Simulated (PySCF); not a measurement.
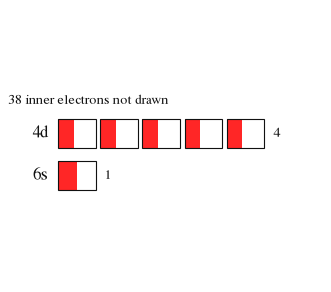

**Figure 1.** The outer shells of the nominal configuration: a box for each of the 2l + 1 orbitals, shaded by the share of the shell that is filled, with the electron count at the right.

**Run report: Tc, atomic calculation**

Tc, configuration 1s2 2s2 2p6 3s2 3p6 3d10 4s2 4p6 4d4 5s2 6s1, multiplicity 6. Computed at this level: unrestricted B2PLYP, aug-cc-pVDZ-PP with ECP28, scalar-relativistic core potential (PySCF).

### Input
```python
from pyscf import gto, scf, dft, mp, cc
mol = gto.M(atom="Tc 0 0 0", charge=0, spin=5, symmetry="D2h",
            basis="aug-cc-pVDZ-PP",
            ecp="aug-cc-pVDZ-PP")
mf = dft.UKS(mol, xc="0.53*HF + 0.47*B88, 0.73*LYP")
mf.irrep_nelec = {'Ag': (4, 2), 'B1g': (1, 0), 'B2g': (1, 0), 'B3g': (1, 0), 'B1u': (1, 1), 'B2u': (1, 1), 'B3u': (1, 1)}
mf.kernel()
```

The script is an equivalent of what the driver set up; the driver started from orbitals of its own, so the log can be shorter than this script's would be, and it computed the properties (radii, ⟨L²⟩, response) afterwards. It held the occupations shell by shell, which the script's counts by irreducible representation don't always enforce. The second-order step of the double hybrid, with the core frozen, followed the SCF and isn't in the script.

### The program's output (extracts)
```
damping factor = 0
level_shift factor = 0
DIIS = <class 'pyscf.scf.diis.CDIIS'>
diis_start_cycle = 1
diis_space = 10
diis_damp = 0
SCF conv_tol = 1e-09
SCF conv_tol_grad = None
number electrons alpha = 10  beta = 5
XC functionals = 0.53*HF + 0.47*B88, 0.73*LYP
    A. D. Becke.,  Phys. Rev. A 38, 3098 (1988)
    C. Lee, W. Yang, and R. G. Parr.,  Phys. Rev. B 37, 785 (1988)
    B. Miehlich, A. Savin, H. Stoll, and H. Preuss.,  Chem. Phys. Lett. 157, 200 (1989)
cycle= 1 E= -79.857383756793  delta_E= -0.00598  |g|= 0.0184  |ddm|= 0.335
cycle= 2 E= -79.8615980445342  delta_E= -0.00421  |g|= 0.0233  |ddm|= 0.124
cycle= 3 E= -79.8606143986972  delta_E= 0.000984  |g|= 0.0215  |ddm|= 0.0243
cycle= 4 E= -79.8553411677198  delta_E= 0.00527  |g|= 0.0183  |ddm|= 0.205
cycle= 5 E= -79.8548255845418  delta_E= 0.000516  |g|= 0.0182  |ddm|= 0.0801
cycle= 6 E= -79.8548288366213  delta_E= -3.25e-06  |g|= 0.018  |ddm|= 0.000631
cycle= 7 E= -79.8550012936141  delta_E= -0.000172  |g|= 0.00101  |ddm|= 0.0506
cycle= 8 E= -79.8550025748215  delta_E= -1.28e-06  |g|= 0.000465  |ddm|= 0.00792
cycle= 9 E= -79.8550033001517  delta_E= -7.25e-07  |g|= 0.00011  |ddm|= 0.0087
cycle= 10 E= -79.8550033807356  delta_E= -8.06e-08  |g|= 5.67e-06  |ddm|= 0.00415
cycle= 11 E= -79.8550033808338  delta_E= -9.82e-11  |g|= 2.51e-06  |ddm|= 0.000103
converged SCF energy = -79.8550033808338  <S^2> = 8.754952  2S+1 = 6.0016504
```

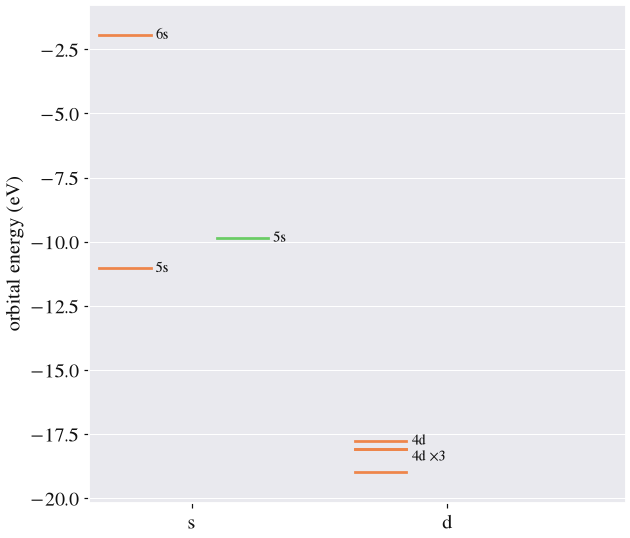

**Figure 2.** Orbital energies of the mean field, from the top down to −19.0 eV, by angular momentum, α spin at the left of each column and β at the right; ×n counts the orbitals under one label. Empty levels that the record names by l alone aren't drawn. The highest filled orbital is 6s α at −1.95 eV, the lowest empty one d α at −10.4 eV.

### Summary

```tsv
quantity	value
outcome	converged
total energy (valence electrons, under a core potential)	−79.885087 hartree
mean-field energy	−79.855003 hartree
second-order correlation (valence shells only, unscaled; the total energy holds 0.27 of it)	−0.111421 hartree
⟨S²⟩	8.755
⟨L²⟩	6.08
SCF iterations	11
hardware	1 CPU thread, shared host
CPU time	0.57 s (integrals apart)
```

### Remarks

The driver held the occupations shell by shell, and empty d and p levels lie below the filled 6s. The script shown fixes the counts by irreducible representation only, so by itself it can fall to another configuration. This is not the ground configuration of the species.
